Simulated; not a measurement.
**NOF: a trial structure relaxed**

Where does NOF go from the start given, TiGaNi type (P-62m, No. 189)?

Program: an electronic-structure code. Level of theory: DFT PBE, scalar-relativistic, plane waves, PAW. These are calculated values, not measurements.

1 further run of the same task is left out (set aside as unsound or not needed).

## Step 1: The structure to begin with

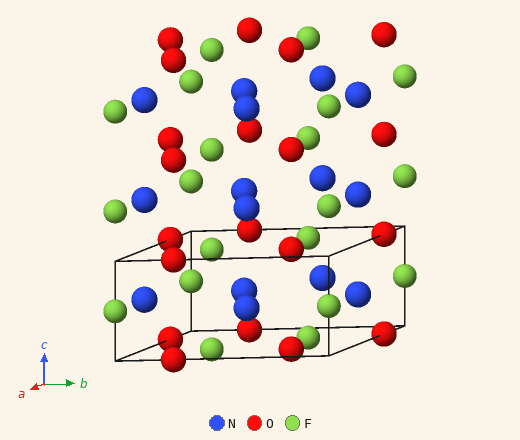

Start, viewed slightly off an axis; nitrogen blue, oxygen red, fluorine green. 1×1×3 cells are drawn. Atoms on the faces are drawn again on the opposite ones.

As a file:

```
N O F
1.0
     6.67887    0.00000    0.00000
    -3.33944    5.78407    0.00000
     0.00000    0.00000    3.11150
N O F
3 3 3
Direct
  0.61500 0.00000 0.50000
  0.38500 0.38500 0.50000
  0.00000 0.61500 0.50000
  0.27300 0.00000 0.00000
  0.72700 0.72700 0.00000
  0.00000 0.27300 0.00000
  0.00000 0.00000 0.50000
  0.33333 0.66667 0.00000
  0.66667 0.33333 0.00000
```

## Step 2: A first look at the start

input.yaml

```yaml
crystal:
  lattice:
    - [6.6788702973, 0.0, 0.0]
    - [-3.3394351486, 5.784071346, 0.0]
    - [0.0, 0.0, 3.1115009073]
  atoms:
    - { symbol: "N", position: [0.615, 0.0, 0.5] }
    - { symbol: "N", position: [0.385, 0.385, 0.5] }
    - { symbol: "N", position: [0.0, 0.615, 0.5] }
    - { symbol: O, position: [0.273, 0.0, 0.0] }
    - { symbol: O, position: [0.727, 0.727, 0.0] }
    - { symbol: O, position: [0.0, 0.273, 0.0] }
    - { symbol: F, position: [0.0, 0.0, 0.5] }
    - { symbol: F, position: [0.3333333333, 0.6666666667, 0.0] }
    - { symbol: F, position: [0.6666666667, 0.3333333333, 0.0] }
basis:
  ecutwfc: 420
kpoints:
  mp_grid: { grid: [3, 3, 6] }
hamiltonian:
  xc: pbe
scf:
  occupations: { method: gaussian, width: 0.1 }
  lower_state_search: "off"
output:
  forces: true
  stress: true
  eigenvalues: true
```

On the command line:

```
> dft run input.yaml --threads 1 --pin off --max-ram 2560MiB --backend cpu --events-out ev --progress --plain --runs-dir out
```

Log (excerpt; [...] marks lines left out):

```text
Warning: RAYON_NUM_THREADS=1 ignored (pool sized by the plan → 1); use --threads N
[...]
Pseudopotentials: kind: paw
Pseudopotential: N, paw, valence charge 5, recommended cutoff 420 eV (normal), N.paw
Pseudopotential: O, paw, valence charge 6, recommended cutoff 420 eV (normal), O.paw
Pseudopotential: F, paw, valence charge 7, recommended cutoff 420 eV (normal), F.paw
Functional definition: PBE
[...]
Crystal: 9 atoms, lattice volume = 120.201 Å³
Basis set: ecut = 420 eV, 2351 PW (Γ), exchange–correlation on 90×90×48 points (8 copies of the dense FFT grid, shifted against one another)
Bands: 36, of which v1, the nominal top of the filled ones, is band 27 counted from 1 (26 counted from 0)
Symmetry: 12 space group operations
[...]
Entropy (-TS):   -0.100613 eV (-11.179 meV/atom)
Fermi energy:    -0.814845 eV
[...]
--- Forces (eV/Å), atoms counted from 1 ---
  atom   1  N      0.13603938    -0.00000000    -0.00000000
  atom   2  N     -0.06801969    -0.11781356    -0.00000000
  atom   3  N     -0.06801969     0.11781356     0.00000000
  atom   4  O      0.47878502    -0.00000000     0.00000000
  atom   5  O     -0.23939251    -0.41463999     0.00000000
  atom   6  O     -0.23939251     0.41463999    -0.00000000
  atom   7  F      0.00000000    -0.00000000     0.00000000
  atom   8  F      0.00000000     0.00000000    -0.00000000
[...]
--- Stress (GPa, compression-positive) ---
      -15.698926       0.000000       0.000000
        0.000000     -15.698926       0.000000
        0.000000       0.000000     -18.128007
  P = ⅓ Tr σ = -16.5086 GPa (-165.086 kbar)
--- Band table (eV; the first three rows and the last of 12) ---
[...]
```

It took 5.1 s on 1 thread of Arm Neoverse V1, shared host; peak memory 0.32 GiB.

Read-out: pressure -16.5 GPa, largest force 0.48 eV/Å, gap on this mesh none (metal). The gap decides the next run's mesh: 6×6×12 points.

(Part 1 of 3 ends here.)
